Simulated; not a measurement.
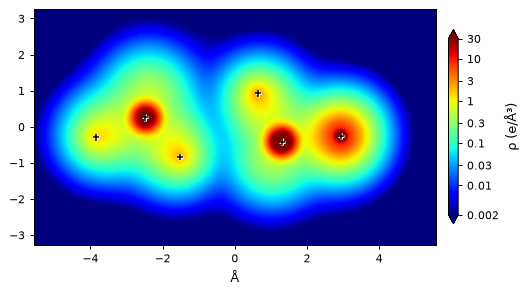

The electron density on a plane through atoms (crosses mark nuclei in the plane).

The calculation used RKS PBE0-D4/def2-TZVPP.

Candidates:
A. ClH3Si···CH4
B. CH6BNS
C. H4OSi···H4SSi

Which candidate gave the map?

Answer. Candidate C: H4OSi···H4SSi on the plane of atoms O5, Si1 and H6, which holds Si, O and H. Si1···H10 (2.86 Å): the density falls to about 0.05 e/Å³ on the way. Si–O (1.65 Å): ρ is about 1.2 e/Å³ halfway.

Timing: 3 timed runs behind this (PBE0-D4/def2-TZVPP; inputs of 10 to 12 atoms) needed 1.4 to 6 s of wall time each, on 4 threads of Arm Neoverse V1 or Arm Neoverse V2. The hosts were shared, and the program was a development build.
